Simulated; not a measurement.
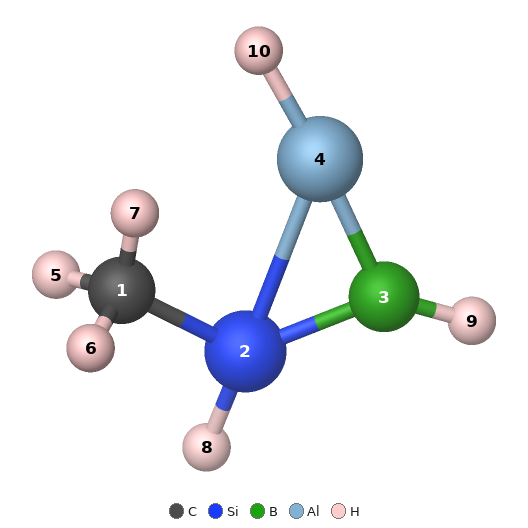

The atoms are numbered. The computed structure is the end point of a PBE-D4/def2-SVP optimisation. No frequency run is at hand to confirm it as a minimum.

Give the bond lengths.

```
   bond  length (Å)
 C1–Si2       1.919
  C1–H5       1.109
  C1–H6       1.110
  C1–H7       1.117
 Si2–B3       1.874
Si2–Al4       2.726
 Si2–H8       1.512
 B3–Al4       1.982
  B3–H9       1.210
Al4–H10       1.606
```

Time and hardware: the run behind this (10 atoms in its input) took 35 s (wall time) on 2 threads of Arm Neoverse V1. The host was shared, and the program was a development build.
